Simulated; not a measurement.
**RuO3: single-point calculation**

System: RuO3.
Method: CCSD(T)/def2-SVP, RHF, core potentials def2-SVP.

The geometry was optimised with B3LYP/def2-SVP.

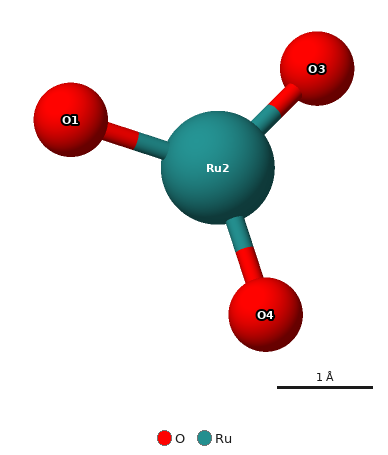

**Figure 1.** The input geometry (ball-and-stick view, seen at a tilt; atoms are numbered from 1 in the order of the input). Sticks mark near contacts. Bond lengths as drawn: O–Ru 1.67 Å.

**Input file**
```yaml
crystal:
  periodic: [false, false, false]
  atoms:
    - symbol: O
      position_ang: [-0.857075, -0.135414, 1.491705]
    - symbol: Ru
      position_ang: [-0.094373, -0.402333, 0.024795]
    - symbol: O
      position_ang: [1.534616, -0.789228, -0.013848]
    - symbol: O
      position_ang: [-0.962268, -0.289226, -1.403051]
basis:
  gaussian: {orbitals: def2-SVP}
correlation: {method: ccsd_t, frozen_orbitals: {O: 1, Ru: 0}}
scf: {omitted_lower_state_checks: [cluster_reference, increment]}
```

Launched with:
```bash
dft run job.yaml --threads 1 --pin off --max-ram 3480MiB --events-out events.jsonl --progress --plain --runs-dir runs
```

**Output**
```
Functional definition: HF
  name "HF"
  exchange = exact_x
  correlation = 0
these checks for a lower state are left out or cut short: cluster_reference, increment
719 factors; integrals over basis functions are off by at most 1.3e-3 eV
mean field evaluation 1: about -8647.8367 eV, gradient 7.8e1 eV
mean field evaluation 2: about -8648.3089 eV, gradient 7.8e1 eV
mean field evaluation 4: about -8659.6028 eV, gradient 4.7e0 eV
mean field evaluation 8: about -8659.7971 eV, gradient 8.7e-1 eV
mean field evaluation 16: about -8659.8077 eV, gradient 4.5e-5 eV
mean field evaluation 32: about -8656.7470 eV, gradient 3.2e-4 eV
mean field evaluation 64: about -8656.7470 eV, gradient 1.4e-6 eV
mean field evaluation 96: about -8647.3847 eV, gradient 3.2e1 eV
mean field -8659.80770332 eV, -318.2420632685 hartree, gradient 1.9e-6 eV, S^2 0.000000; 2 other end points of the search recorded, 0 dependent functions left out; unrestricted orbitals would lower it
3 core orbitals not correlated: weight in the atoms' cores, before any rotation towards them, 1.000 or more for the frozen orbitals, at most 0.000 for the correlated occupied ones
reference -8659.80770332 eV, -318.2420632685 hartree; 17, 17 occupied and 53, 53 virtual orbitals, 719 factors
second order -33.09508199 eV of doubles, -0.00000000 eV of singles
cycle   1  -24.64287249 eV  change     8.5e0 eV  update   4.3e-1
cycle   2  -28.20465941 eV  change    -3.6e0 eV  update   3.5e-1
cycle   3  -28.74754130 eV  change   -5.4e-1 eV  update   4.6e-2
cycle   4  -28.76510541 eV  change   -1.8e-2 eV  update   2.2e-2
cycle   5  -28.77541124 eV  change   -1.0e-2 eV  update   5.6e-3
cycle   6  -28.77825393 eV  change   -2.8e-3 eV  update   2.4e-3
cycle   7  -28.77312506 eV  change    5.1e-3 eV  update   1.3e-3
cycle   8  -28.77072672 eV  change    2.4e-3 eV  update   4.3e-4
cycle   9  -28.77136577 eV  change   -6.4e-4 eV  update   2.7e-4
cycle  10  -28.77148511 eV  change   -1.2e-4 eV  update   1.0e-4
cycle  11  -28.77138494 eV  change    1.0e-4 eV  update   6.0e-5
cycle  12  -28.77145948 eV  change   -7.5e-5 eV  update   2.1e-5
cycle  13  -28.77149969 eV  change   -4.0e-5 eV  update   6.6e-6
perturbative correction -2.21179087 eV, -0.0812818154 hartree
Total energy: -8690.79099388 eV, -319.3806781955 hartree
Checks for a lower state left out: cluster_reference, increment
```

**Results in brief**

| quantity | value |
| --- | --- |
| outcome | converged |
| total energy | −319.380678 hartree |
| SCF energy | −318.242063 hartree |
| MP2 energy | −319.458285 hartree |
| CCSD energy | −319.299396 hartree |
| correlation energy | −1.138615 hartree |
| (T) correction | −0.081282 hartree |
| basis functions | 73 |
| T1 diagnostic | 0.028 |
| SCF solution under orbital rotations | stable within restricted orbitals |
| hardware | 1 thread of Arm Neoverse V2, 24 GiB of memory available, shared host |
| wall time | 4.2 s |
| peak memory | 0.2 GiB |
